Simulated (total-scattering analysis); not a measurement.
# Liquid Al₂O₃: partial g(r) and coordination numbers

70 atoms of liquid Al₂O₃ at 2880 K were simulated by ab initio molecular dynamics, DFT, PBE, plane waves, PAW, Nose-Hoover chain, no spin, fixed volume, run in the unnamed code. The density is 2.85 g/cm³, the mean pressure 2.9 GPa. All curves are averages over 1.5 ps. Such a short run of a small cell gives bond lengths well, but not slow rearrangements or the number of rare bonds. It starts from the last frame of a classical run.

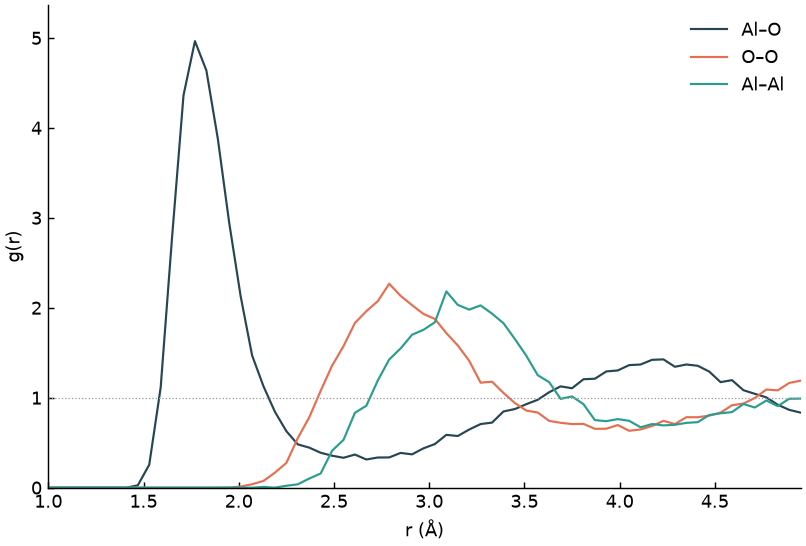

**How far apart are the nearest Al–O neighbours?** 1.77 Å, where the Al–O curve has its first maximum.

**Up to what distance does the first shell of O around Al reach?** To the first minimum, 2.70 Å.

**Each Al has 4.71 O neighbours in that shell. The sample holds 40.0 % Al and 60.0 % O atoms. How many Al surround each O?** 4.71 × 40.0/60.0 = 3.14, since both counts are of the same pairs.

Run time: 1.5 h on 4 threads of Arm Neoverse V1, shared host (unnamed code, dynamics of 1310 steps, PBE, Al2O3, 70 atoms, k-mesh 1×1×1, cutoff 420 eV).
